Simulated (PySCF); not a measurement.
```xyz
18

C    -2.4527   -1.0598   -0.7492
S    -1.0344    0.0358   -1.0257
C    -1.2334    1.1925    0.3533
Al    0.4555   -1.4520    0.2470
C     1.9849   -0.1837    0.2752
C     3.0243    0.4209    0.8374
C     2.5799    1.0362   -0.4040
F     1.8643    2.2352   -0.3299
H    -2.5375   -1.6938   -1.6264
H    -3.3485   -0.4561   -0.6403
H    -2.2874   -1.6738    0.1378
H    -1.0867    0.6755    1.3020
H    -2.2228    1.6361    0.3006
H    -0.4771    1.9613    0.2280
H     0.3652   -2.6407   -0.7554
H    -0.4308   -1.5593    1.5397
H     3.7133    0.5068    1.6429
H     3.1151    1.0251   -1.3447
```

Geometry: GFN2-xTB.

Level of theory: PBE0/pcSseg-1, SCF density, gas phase, non-relativistic in PySCF.

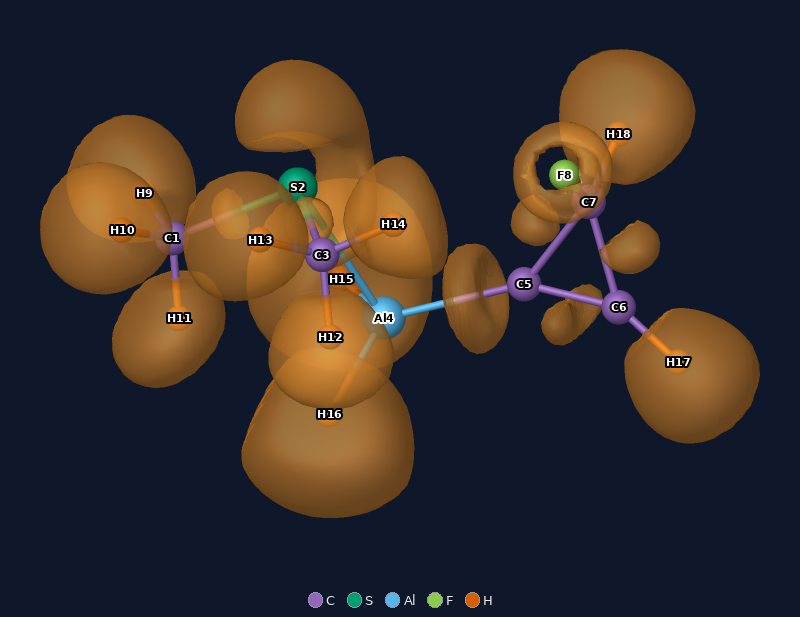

C$_{5}$H$_{10}$AlFS. Isosurface of the electron localisation function at 0.85 (orange), seen from one side. Core shells and regions of very low density are left out.

**Where are the electrons localised?**

At this value the surface marks out three regions between bonded C–C atoms (shared pairs), two regions between bonded C–S atoms (shared pairs), ten regions around hydrogen nuclei, one lobe of the valence shell of C pointing towards Al (polar bonds), one region on S in which the atom's valence shell and bonds are merged and one region wrapped around F (its valence shell).

Values along some short contacts:
C–C (1.33 Å): the ELF peaks at about 0.85 between the atoms; a multiple bond. C–F (1.40 Å): the ELF peaks at about 0.80 between the atoms; a shared but strongly polarised pair.

Time and hardware: the PBE0/pcSseg-1 NMR shielding run behind this (18 atoms in its input) took 66 s (wall time) on one thread of Arm Neoverse V2, with a peak memory of 0.89 GiB. The host was shared, so the time is rough.
